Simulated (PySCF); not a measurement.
# C₆H₉NOSi (SMILES C#CC(=C)[SiH2]NC(C)=O): what the fields show

The calculation's input:

```
{"job": {"kind": "nmr", "xc": "PBE0", "basis": "pcSseg-1"}, "charge": 0, "multiplicity": 1}
C     -0.812172     2.168757    -2.208526
C     -1.333836     1.212359    -1.699807
C     -1.892600     0.075927    -1.075361
C     -3.176997    -0.226381    -1.263410
Si    -0.779034    -1.005637     0.020448
N      0.722006    -0.105822     0.065079
C      1.683723    -0.693680     0.804198
C      3.002767     0.027204     0.913104
O      1.435918    -1.755567     1.341009
H     -0.388029     3.011918    -2.667330
H     -3.827581     0.371633    -1.882734
H     -3.615718    -1.089281    -0.792958
H     -1.335769    -1.082346     1.367909
H     -0.554285    -2.299318    -0.617946
H      0.896057     0.771574    -0.398829
H      3.697558    -0.564327     1.502186
H      3.417061     0.197829    -0.078662
H      2.852172     0.991477     1.395214
```

Command:

```sh
OMP_NUM_THREADS=1 python probes_run.py task.json out
```

Geometry: GFN2-xTB.

Method: PBE0/pcSseg-1, SCF density, gas phase, non-relativistic in PySCF 2.14.0.

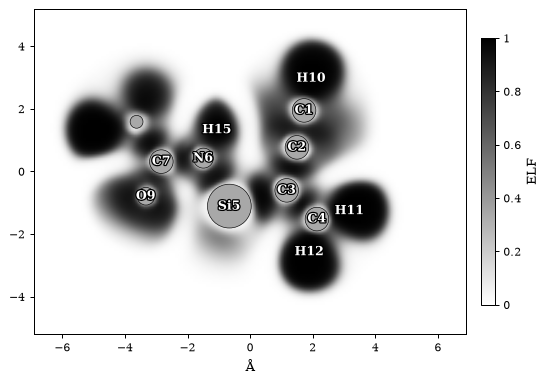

Figure 1. Electron localisation function on the plane of atoms C3, C4 and H12. Grey discs cover the atomic cores.

Q: What does the map show?

A:
- The section cuts through C, Si, N, O and H sites.
- C–C (1.20 Å): the ELF peaks at about 0.85 between the atoms: a multiple bond.
- C–O (1.22 Å): the ELF peaks at about 0.85 between the atoms; a multiple bond.
- C–N (1.35 Å): the ELF peaks at about 0.90 between the atoms (localised, covalent bonding).
- Si–N (1.75 Å): the ELF peaks at about 0.95 between the atoms: a polar covalent bond.
- C–Si (1.90 Å): the ELF peaks at about 1 between the atoms: a shared electron pair.
- The ELF also peaks beside O9, away from the bonds: lone-pair regions.

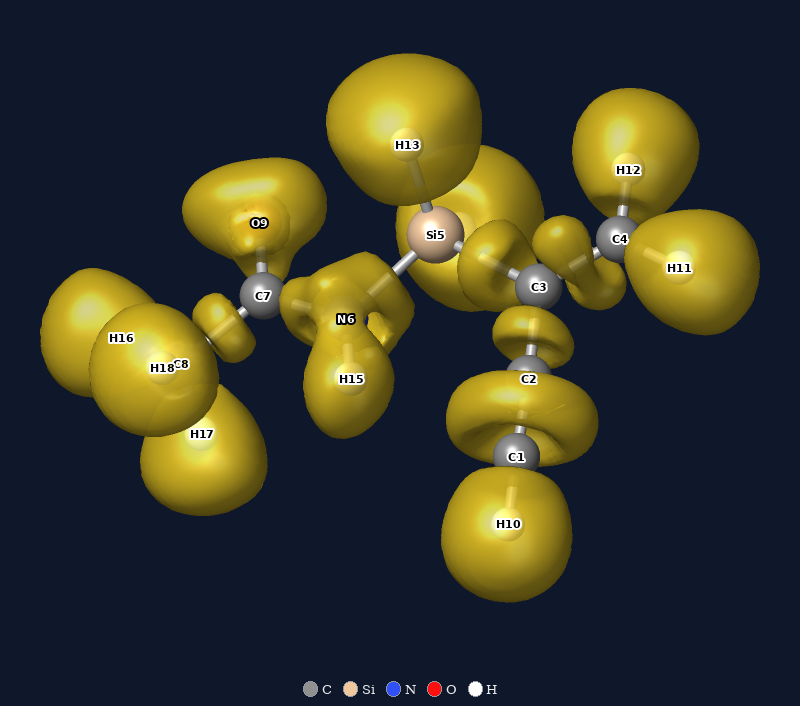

Figure 2. Isosurface of the ELF at 0.75 (yellow), seen at a tilt. Only the valence region is drawn (cores and ρ < 0.01 e/Å³ removed).

Q: Describe the localisation domains.

A: The ELF exceeds this value in four regions between bonded C–C atoms (shared pairs), one region between bonded C–Si atoms (shared pairs), eight regions around hydrogen nuclei, one region on O in which the atom's valence shell and bonds are merged and one joined region spread over several atoms (H, N), in which their bonds and any lone pairs are merged.

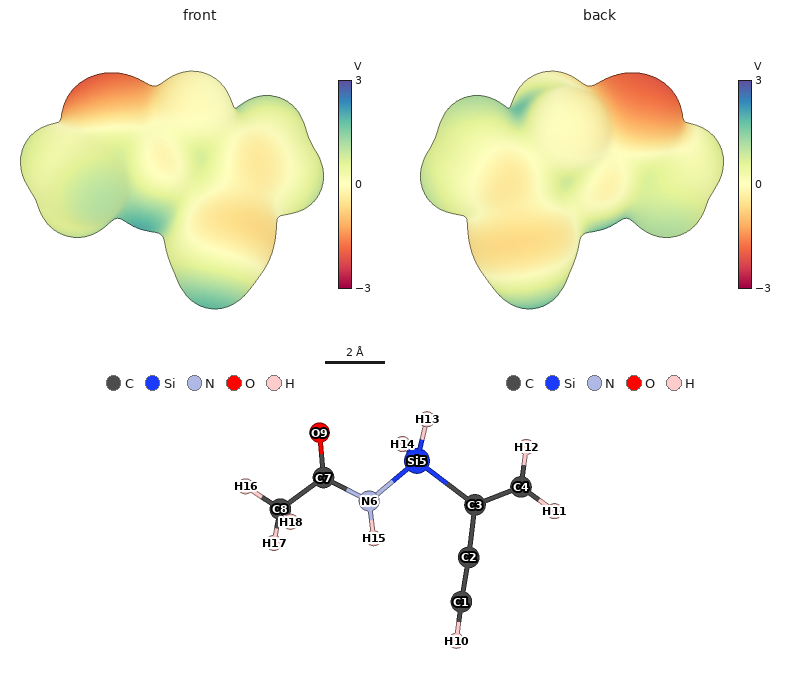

Figure 3. The electrostatic potential painted on the density surface at 0.002 e/bohr³, seen from the front and from behind; the colour scale runs from red (negative) to blue (positive). The bare structure is drawn below in the same view.

Q: Where is the surface potential most negative and most positive?

A: The most negative region (about −2.0 V, or −46 kcal/mol for a unit charge) lies over O9, the most positive (about +1.9 V, or +44 kcal/mol for a unit charge) over H15. O9 is a likely acceptor of a hydrogen bond.

The PBE0/pcSseg-1 NMR shielding run behind this (18 atoms in its input) took 87 s on one thread of Arm Neoverse N1, with a peak memory of 0.92 GiB. The host was shared with other jobs.
